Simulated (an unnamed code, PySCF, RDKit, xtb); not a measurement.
# Solving GaGeHCl2O, step by step, part 2 of 3

Given the formula GaGeHCl2O and nothing else, which arrangement of the atoms is the most stable in the gas at 298.15 K, and what are its properties?

xtb, the unnamed code and PySCF; isolated molecules. The steps go on from the part before.

### 6 Third filter: density-functional geometries

6 candidates are relaxed at B3LYP/6-31G* (chosen among the lowest in one piece). The first, c886b:

Contents of input.yaml:

```yaml
crystal:
  periodic: [false, false, false]
  atoms:
    - {symbol: Cl, position_ang: [-0.167477, -0.261214, 2.692691]}
    - {symbol: Cl, position_ang: [1.232309, -2.798506, 0.369911]}
    - {symbol: Ga, position_ang: [-0.472141, -1.714634, 0.801875]}
    - {symbol: Ge, position_ang: [-1.715407, -1.868910, 3.521549]}
    - {symbol: O, position_ang: [-1.645431, -2.626993, 2.033934]}
    - {symbol: H, position_ang: [-1.352445, -0.914714, -0.161775]}
basis:
  gaussian:
    orbitals: 6-31G_st_-spherical.json
scf:
  lower_state_search: "off"
relax:
  f_tol: 0.003
magnetization:
  spin_polarized: false
  initial_magnetization: 0
hamiltonian:
  xc: {name: B3LYP}
```

The basis set 6-31G* is read from a file made from the Basis Set Exchange's data (not shown).

Started as:

```console
$ dft run input.yaml --threads 2 --pin off --max-ram 4350MiB --events-out events.jsonl --progress --plain --runs-dir runs
```

Log (excerpt; [...] marks lines left out):

```text
Warning: RAYON_NUM_THREADS=2 ignored (pool sized by the plan → 2); use --threads N
[...]
Functional definition: B3LYP
  name "B3LYP"
[...]
1228 factors; integrals over basis functions are off by at most 2.7e-4 eV
[...]
mean field -135995.72678046 eV, -4997.7507779677 hartree, gradient 5.6e-6 eV, S^2 0.000000; 0 other end points of the search recorded, 0 dependent functions left out
[...]
Atom 2 at    -0.612763    -1.733577     0.768449 Å, force     0.000846     0.000526    -0.001115 eV/Å
Atom 3 at    -1.621693    -1.926652     3.610247 Å, force    -0.000242     0.000300     0.000052 eV/Å
Atom 4 at    -1.687679    -2.649612     2.026621 Å, force     0.000688     0.000092     0.001178 eV/Å
Atom 5 at    -1.296419    -0.866901    -0.327328 Å, force    -0.000369     0.000277    -0.000624 eV/Å
Dipole moment:    -0.579318     0.110912     0.533480 e Å
Checks for a lower state left out: stability, starts, cluster_reference, orbital_swaps, neighbouring_geometries, increment
```

Wall time 25 s (2 threads of Intel Xeon 6975P-C (Granite Rapids), shared host).

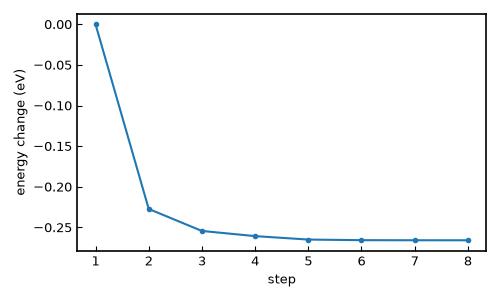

Energy along the run, all evaluated steps.

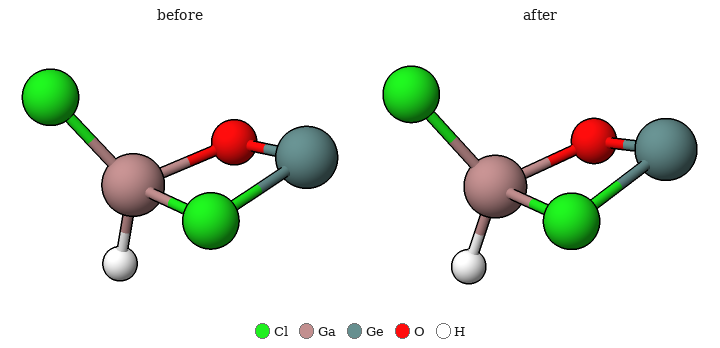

Before and after, at one scale.

After the run. Bond lengths: Cl1–Ga3 2.546 Å, Cl2–Ga3 2.175 Å, Cl1–Ge4 2.422 Å, Ga3–O5 1.891 Å, Ge4–O5 1.742 Å, Ga3–H6 1.555 Å. Angles: Cl1–Ga3–Cl2 105.2°, Cl1–Ga3–O5 82.9°, Cl2–Ga3–O5 110.6°, Ga3–Cl1–Ge4 74.9°, Cl1–Ge4–O5 89.7°, Ga3–O5–Ge4 112.5°, Cl1–Ga3–H6 107.1°, Cl2–Ga3–H6 122.7°, O5–Ga3–H6 119.3°.

### 7 After refinement

```csv
label,spin,r2SCAN-D4/def2-SVP (kcal/mol),"B3LYP/6-31G*, relaxed (kcal/mol)",time,note
c988c,singlet,4.6,0.0,78 s,same minimum as c232b
c232b,singlet,2.7,0.0,32 s,
c348a,singlet,4.6,0.0,82 s,same minimum as c232b
c051,singlet,2.8,0.0,40 s,same minimum as c232b
c655a,singlet,7.3,4.2,54 s,same minimum as c886b
c886b,singlet,0.0,4.2,25 s,
```

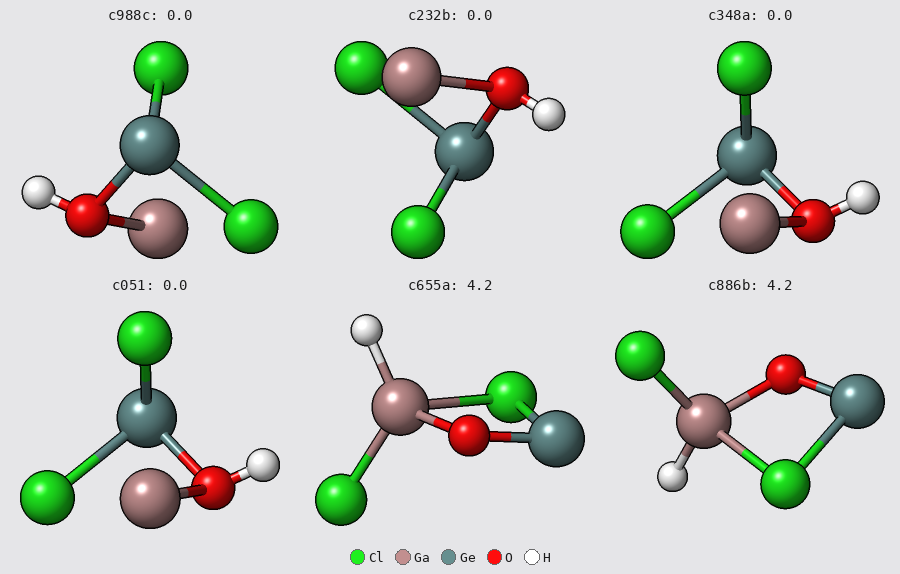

The relaxed structures, with energies at B3LYP/6-31G* in kcal/mol.

### 8 Harmonic analysis of the finalists

The lowest few in one piece go on as finalists. Harmonic vibrations at B3LYP/6-31G* test each finalist and give the zero-point energy and the thermal terms. The first, c232b:

Contents of input.yaml:

```yaml
crystal:
  periodic: [false, false, false]
  atoms:
    - {symbol: Cl, position_ang: [-0.499707, -3.885574, 1.476048]}
    - {symbol: Cl, position_ang: [1.062895, -0.908004, 0.624242]}
    - {symbol: Ga, position_ang: [-0.028696, -1.819621, 3.225969]}
    - {symbol: Ge, position_ang: [-1.020882, -1.950723, 0.203376]}
    - {symbol: O, position_ang: [-1.660089, -1.234822, 1.921438]}
    - {symbol: H, position_ang: [-1.758056, -0.266680, 1.866616]}
basis:
  gaussian:
    orbitals: 6-31G_st_-spherical.json
total_charge: 0
hamiltonian:
  xc: {name: B3LYP}
scf:
  lower_state_search: off
phonons: {}
```

The basis set 6-31G* is read from a file made from the Basis Set Exchange's data (not shown).

Started as:

```console
$ dft run input.yaml --threads 2 --pin off --max-ram 4350MiB --events-out events.jsonl --progress --plain --runs-dir runs
```

Log (excerpt; [...] marks lines left out):

```text
Warning: RAYON_NUM_THREADS=2 ignored (pool sized by the plan → 2); use --threads N
[... 2 set-up lines as earlier in the session ...]
[...]
1213 factors; integrals over basis functions are off by at most 3.8e-4 eV
[...]
mean field -135996.17439076 eV, -4997.7672273427 hartree, gradient 4.5e-6 eV, S^2 0.000000; 0 other end points of the search recorded, 0 dependent functions left out
[...]
Atom 4 at    -1.660089    -1.234822     1.921438 Å, force     0.001075     0.001511     0.001139 eV/Å
Atom 5 at    -1.758056    -0.266680     1.866616 Å, force    -0.000304    -0.000992    -0.000027 eV/Å
Dipole moment:    -0.416600     0.443859     0.250516 e Å
Vibrations: 50.37 108.37 136.15 185.07 186.59 279.69 285.26 331.67 462.36 542.66 888.02 3706.23 cm⁻¹, zero-point energy 0.444014 eV
Checks for a lower state left out: stability, starts, cluster_reference, orbital_swaps, neighbouring_geometries, increment
```

Wall time 95 s (2 threads of Intel Xeon 6975P-C (Granite Rapids), shared host).

### 9 Thermal terms of the finalists

At 298.15 K and 1 atm, ideal gas, rigid rotor and harmonic oscillator:

| label | SMILES | spin | point group | lowest mode (cm⁻¹) | zero-point (kcal/mol) | G − E (kcal/mol) |
| --- | --- | --- | --- | --- | --- | --- |
| c232b | [Cl][Ge]([Cl])[OH][Ga] ‡ | singlet | C1 | 50 | 10.2 | -12.4 |
| c886b | [Cl][GaH]1[O][Ge][Cl]1 ‡ | singlet | C1 | 60 | 8.3 | -14.1 |

Chiral structures get −RT ln 2 for their mirror image.

‡ marks the bonded skeleton alone, with all bonds drawn single: no Lewis structure was assigned that passes a check against the bond lengths.

### 10 Last filter: a higher level

Single points at CCSD(T)/def2-SVP + MP2/def2-TZVPP - MP2/def2-SVP on the refined geometries decide the order.

c232b, CCSD(T)/def2-SVP:

input.yaml, as its differences from that of step 8:

```diff
@@ -11,8 +11,5 @@
   gaussian:
-    orbitals: 6-31G_st_-spherical.json
-total_charge: 0
-hamiltonian:
-  xc: {name: B3LYP}
-scf:
-  lower_state_search: off
-phonons: {}
+    orbitals: def2-SVP
+correlation:
+  method: ccsd_t
+  frozen_orbitals: {Ga: 9, Cl: 5, H: 0, O: 1, Ge: 9}
```

Started as:

```console
$ dft run input.yaml --threads 2 --pin off --max-ram 4350MiB --events-out events.jsonl --progress --plain --runs-dir runs
```

Log (excerpt; [...] marks lines left out):

```text
Warning: RAYON_NUM_THREADS=2 ignored (pool sized by the plan → 2); use --threads N
Functional definition: HF
  name "HF"
[...]
1131 factors; integrals over basis functions are off by at most 1.1e-3 eV
[...]
mean field -135848.88478650 eV, -4992.3544342226 hartree, gradient 4.6e-6 eV, S^2 0.000000; 0 other end points of the search recorded, 0 dependent functions left out
29 core orbitals not correlated: weight in the atoms' cores, before any rotation towards them, 1.000 or more for the frozen orbitals, at most 0.000 for the correlated occupied ones
reference -135848.88478650 eV, -4992.3544342226 hartree; 24, 24 occupied and 66, 66 virtual orbitals, 1131 factors
second order -23.41120832 eV of doubles, -0.00000000 eV of singles
cycle   1  -23.10951805 eV  change    3.0e-1 eV  update   1.3e-1
[...]
cycle   9  -23.93428979 eV  change   -1.4e-5 eV  update   2.4e-5
perturbative correction -0.72437053 eV, -0.0266201261 hartree
Total energy: -135873.54344682 eV, -4993.2606232752 hartree
```

It took 12 s on 2 threads of Intel Xeon 6975P-C (Granite Rapids), shared host.

### 11 c232b at MP2/def2-TZVPP

input.yaml, as its differences from that of step 10:

```diff
@@ -11,5 +11,8 @@
   gaussian:
-    orbitals: def2-SVP
+    orbitals: def2-TZVPP
+magnetization:
+  spin_polarized: false
+  initial_magnetization: 0
 correlation:
-  method: ccsd_t
+  method: mp2
   frozen_orbitals: {Ga: 9, Cl: 5, H: 0, O: 1, Ge: 9}
```

Started as:

```console
$ dft run input.yaml --threads 2 --pin off --max-ram 4350MiB --events-out events.jsonl --progress --plain --runs-dir runs
```

Log (excerpt; [...] marks lines left out):

```text
Warning: RAYON_NUM_THREADS=2 ignored (pool sized by the plan → 2); use --threads N
[... 2 set-up lines as earlier in the session ...]
[...]
1427 factors; integrals over basis functions are off by at most 7.5e-4 eV
[...]
mean field -135873.95638050 eV, -4993.2757983078 hartree, gradient 1.4e-6 eV, S^2 0.000000; 0 other end points of the search recorded, 0 dependent functions left out
29 core orbitals not correlated: weight in the atoms' cores, before any rotation towards them, 1.000 or more for the frozen orbitals, at most 0.000 for the correlated occupied ones
reference -135873.95638050 eV, -4993.2757983078 hartree; 24, 24 occupied and 172, 172 virtual orbitals, 1427 factors
second order -28.98106962 eV of doubles, -0.00000000 eV of singles
Total energy: -135902.93745011 eV, -4994.3408329721 hartree
```

Run time: 6.6 s. Hardware: 2 threads of Intel Xeon 6975P-C (Granite Rapids), shared host; peak memory 0.65 GiB.

### 12 c886b at CCSD(T)/def2-SVP

Contents of input.yaml:

```yaml
basis:
  gaussian:
    orbitals: def2-SVP
crystal:
  periodic: [false, false, false]
  atoms:
    - {symbol: Cl, position_ang: [-0.151896, -0.204028, 2.750793]}
    - {symbol: Cl, position_ang: [1.249856, -2.804202, 0.429404]}
    - {symbol: Ga, position_ang: [-0.612763, -1.733577, 0.768449]}
    - {symbol: Ge, position_ang: [-1.621693, -1.926652, 3.610247]}
    - {symbol: O, position_ang: [-1.687679, -2.649612, 2.026621]}
    - {symbol: H, position_ang: [-1.296419, -0.866901, -0.327328]}
correlation:
  method: ccsd_t
  frozen_orbitals: {Ga: 9, Cl: 5, H: 0, O: 1, Ge: 9}
```

Started as:

```console
$ dft run input.yaml --threads 2 --pin off --max-ram 4350MiB --events-out events.jsonl --progress --plain --runs-dir runs
```

Log (excerpt; [...] marks lines left out):

```text
Warning: RAYON_NUM_THREADS=2 ignored (pool sized by the plan → 2); use --threads N
[... 2 set-up lines as earlier in the session ...]
[...]
1131 factors; integrals over basis functions are off by at most 8.3e-4 eV
[...]
mean field -135849.23831988 eV, -4992.3674263347 hartree, gradient 7.2e-6 eV, S^2 0.000000; 0 other end points of the search recorded, 0 dependent functions left out
29 core orbitals not correlated: weight in the atoms' cores, before any rotation towards them, 1.000 or more for the frozen orbitals, at most 0.000 for the correlated occupied ones
reference -135849.23831988 eV, -4992.3674263347 hartree; 24, 24 occupied and 66, 66 virtual orbitals, 1131 factors
second order -23.61776175 eV of doubles, -0.00000000 eV of singles
cycle   1  -23.05873591 eV  change    5.6e-1 eV  update   1.5e-1
[...]
cycle  10  -23.96640295 eV  change    1.3e-5 eV  update   3.0e-5
perturbative correction -0.74889391 eV, -0.0275213435 hartree
Total energy: -135873.95361674 eV, -4993.2756967417 hartree
```

Wall time 12 s (2 threads of Intel Xeon 6975P-C (Granite Rapids), shared host).

### 13 Putting it together

Energies in kcal/mol from c886b; G adds the thermal terms to the CCSD(T)/def2-SVP + MP2/def2-TZVPP - MP2/def2-SVP energy. The columns left of the relaxed level are at the tight-binding geometries.

| label | SMILES | spin | GFN2-xTB | HF/STO-3G | r2SCAN-D4/def2-SVP | B3LYP/6-31G* | HF/def2-SVP | MP2/def2-SVP | CCSD(T)/def2-SVP + MP2/def2-TZVPP - MP2/def2-SVP | G | share at equilibrium | T1 |
| --- | --- | --- | --- | --- | --- | --- | --- | --- | --- | --- | --- | --- |
| c886b | [Cl][GaH]1[O][Ge][Cl]1 ‡ | singlet | 0.0 | 0.0 | 0.0 | 0.0 | 0.0 | 0.0 | 0.0 | 0.0 | 100.0 % | 0.016 |
| c232b | [Cl][Ge]([Cl])[OH][Ga] ‡ | singlet | -11.2 | 60.5 | 2.7 | -4.2 | 8.2 | 12.9 | 6.4 | 8.1 | < 0.1 % | 0.013 |

‡ marks the bonded skeleton alone, with all bonds drawn single: no Lewis structure was assigned that passes a check against the bond lengths.

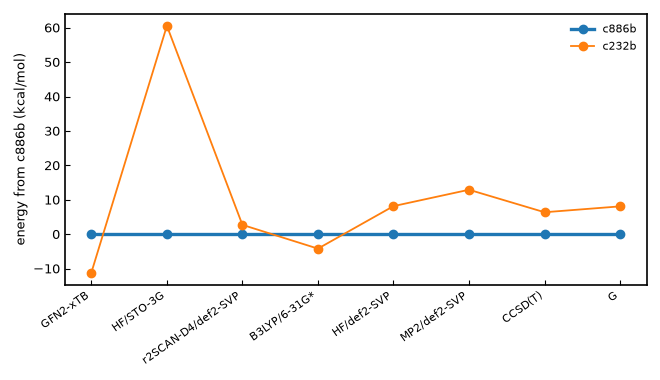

The finalists at each level, measured from c886b.

Lowest found: c886b, `[Cl][GaH]1[O][Ge][Cl]1` ‡, a singlet of point group C1. Bond lengths: Cl1–Ga3 2.546 Å, Cl2–Ga3 2.175 Å, Cl1–Ge4 2.422 Å, Ga3–O5 1.891 Å, Ge4–O5 1.742 Å, Ga3–H6 1.555 Å. Angles: Cl1–Ga3–Cl2 105.2°, Cl1–Ga3–O5 82.9°, Cl2–Ga3–O5 110.6°, Ga3–Cl1–Ge4 74.9°, Cl1–Ge4–O5 89.7°, Ga3–O5–Ge4 112.5°, Cl1–Ga3–H6 107.1°, Cl2–Ga3–H6 122.7°, O5–Ga3–H6 119.3°.

```xyz
6

Cl   -0.1519   -0.2040    2.7508
Cl    1.2499   -2.8042    0.4294
Ga   -0.6128   -1.7336    0.7684
Ge   -1.6217   -1.9267    3.6102
O    -1.6877   -2.6496    2.0266
H    -1.2964   -0.8669   -0.3273
```

‡ marks the bonded skeleton alone, with all bonds drawn single: no Lewis structure was assigned that passes a check against the bond lengths.

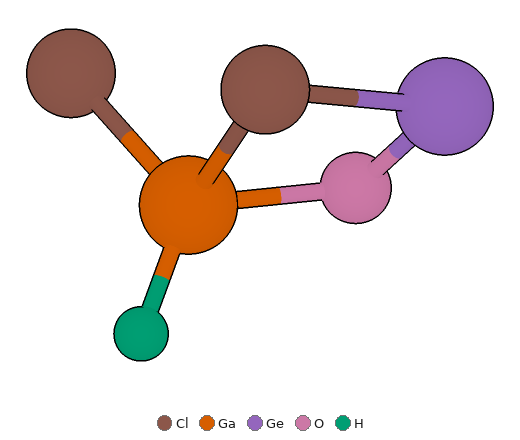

The lowest structure found, seen from a chosen angle (chlorine brown, gallium orange, germanium purple, oxygen pink, hydrogen teal).

### 14 Density, orbitals and dipole (PBE0/def2-TZVPD)

Contents of input.yaml:

```yaml
crystal:
  periodic: [false, false, false]
  atoms:
    - symbol: Cl
      position_ang: [-0.151896, -0.204028, 2.750793]
    - symbol: Cl
      position_ang: [1.249856, -2.804202, 0.429404]
    - symbol: Ga
      position_ang: [-0.612763, -1.733577, 0.768449]
    - symbol: Ge
      position_ang: [-1.621693, -1.926652, 3.610247]
    - symbol: O
      position_ang: [-1.687679, -2.649612, 2.026621]
    - symbol: H
      position_ang: [-1.296419, -0.866901, -0.327328]
basis:
  gaussian: {orbitals: def2-TZVPD}
hamiltonian: {xc: pbe0}
output: {forces: true, orbitals: {seedname: orbitals}}
```

Started as:

```console
$ dft run input.yaml --threads 2 --pin off --max-ram 4350MiB --events-out events.jsonl --progress --plain --runs-dir runs
```

Log (excerpt; [...] marks lines left out):

```text
Warning: RAYON_NUM_THREADS=2 ignored (pool sized by the plan → 2); use --threads N
Functional definition: PBE0
  name "PBE0"
[...]
1701 factors; their error is unknown
[...]
mean field -135986.63808535 eV, -4997.4167745826 hartree, gradient 3.6e-5 eV, S^2 0.000000; 0 other end points of the search recorded, 0 dependent functions left out
[...]
reference -135986.63813593 eV, -4997.4167764414 hartree; 53, 53 occupied and 196, 196 virtual orbitals, 1701 factors
[...]
Atom 1 at     1.249856    -2.804202     0.429404 Å, force    -0.347023     0.210474     0.087201 eV/Å
Atom 2 at    -0.612763    -1.733577     0.768449 Å, force     0.028241    -0.240435     0.322087 eV/Å
Atom 3 at    -1.621693    -1.926652     3.610247 Å, force     0.202195    -0.046565    -0.811505 eV/Å
Atom 4 at    -1.687679    -2.649612     2.026621 Å, force     0.283716     0.502807     0.337910 eV/Å
Atom 5 at    -1.296419    -0.866901    -0.327328 Å, force     0.059836    -0.065724     0.099483 eV/Å
Dipole moment:    -0.555489     0.133083     0.556371 e Å
```

Wall time 12 s (2 threads of Intel Xeon 6975P-C (Granite Rapids), shared host); peak memory 1.2 GiB.

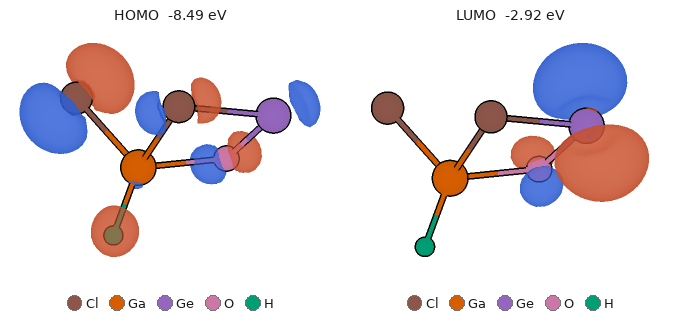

Frontier orbitals of this run, surfaces at ±0.2 Å^-3/2.

(Continued in part 3 of 3.)
